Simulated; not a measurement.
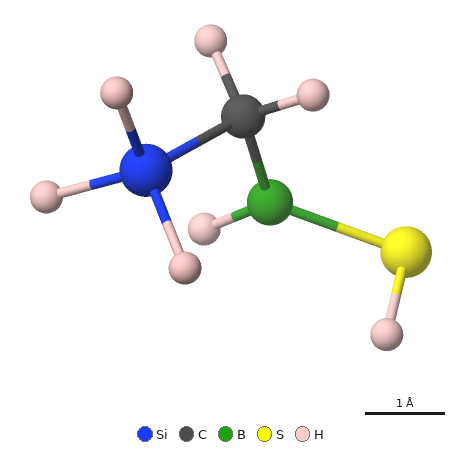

Starting structure of CH₇BSSi (coarse preliminary run). Style: ball-and-stick. Shown from a free direction.

The start comes from a force field.

These are results of RKS PBE-D4/def2-SVP, not measurements.

The input:
```yaml
crystal:
  periodic: [false, false, false]
  atoms:
    - {symbol: Si, position_ang: [-0.815900, 1.232500, 0.136500]}
    - {symbol: C, position_ang: [0.321300, -0.000600, 0.792300]}
    - {symbol: B, position_ang: [0.987000, -0.761300, -0.425800]}
    - {symbol: S, position_ang: [0.855200, -2.607200, -0.628000]}
    - {symbol: H, position_ang: [-1.893300, 0.603500, -0.702500]}
    - {symbol: H, position_ang: [-1.503400, 1.997900, 1.244600]}
    - {symbol: H, position_ang: [-0.106800, 2.246800, -0.704000]}
    - {symbol: H, position_ang: [-0.194000, -0.699600, 1.421700]}
    - {symbol: H, position_ang: [1.104500, 0.523300, 1.447800]}
    - {symbol: H, position_ang: [1.685400, -0.165500, -1.163800]}
    - {symbol: H, position_ang: [-0.374500, -2.426900, -1.398200]}
basis:
  gaussian: {orbitals: def2-SVP}
hamiltonian: {xc: pbe, dispersion: d4}
relax: {f_tol: 0.03, max_steps: 200}
```

Command:
```bash
dft run in.yaml --threads 2 --pin off --events-out ev --progress --plain --max-ram 4352MiB
```

Q: Predict the outcome.

A: The largest move after the best rigid fit is that of H11, 0.87 Å. Largest moves by element: H 0.87 Å, S 0.82 Å, B 0.13 Å, C 0.10 Å, Si 0.07 Å. Among the contacts that change: Si1–C2 1.801 → 1.907 Å, S4–H11 1.462 → 1.367 Å, B3–S4 1.862 → 1.792 Å, B3–H10 1.178 → 1.217 Å. Among the angles between lasting bonds that change: B3–S4–H11 89.7° → 98.8°, S4–B3–H10 118.4° → 112.7°, B3–C2–H8 109.9° → 114.5°. Among other motions, groups turn about B3–S4 by about 90°, C2–B3 by about 25°. The energy falls by 109.8 kJ/mol in 11 accepted moves (12 points after the start). The largest force component goes from 2.4 to 0.017 eV/Å. The line search rejected the trial step at point 8 of the run, counted from 0. The run took 28 s on 2 threads of Arm Neoverse V1, with other jobs on the host.

Final geometry:

```xyz
11

Si   -0.8588    1.2421    0.0849
C     0.3482   -0.0806    0.7420
B     1.1036   -0.7167   -0.4635
S     0.6257   -2.2185   -1.3173
H    -1.9061    0.5972   -0.7818
H    -1.5446    1.9328    1.2346
H    -0.1254    2.2736   -0.7274
H    -0.2531   -0.7978    1.3397
H     1.0458    0.4603    1.4166
H     2.0711   -0.1781   -0.9684
H    -0.4408   -2.5714   -0.5389
```

The end point in the same view:

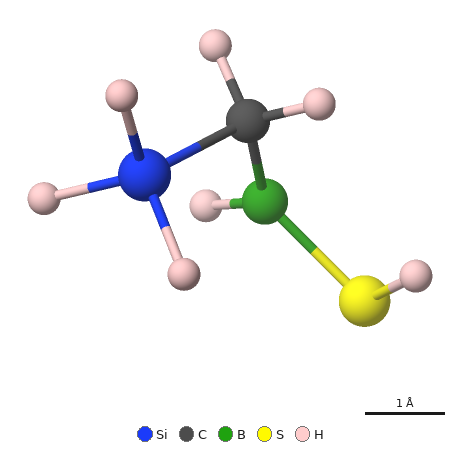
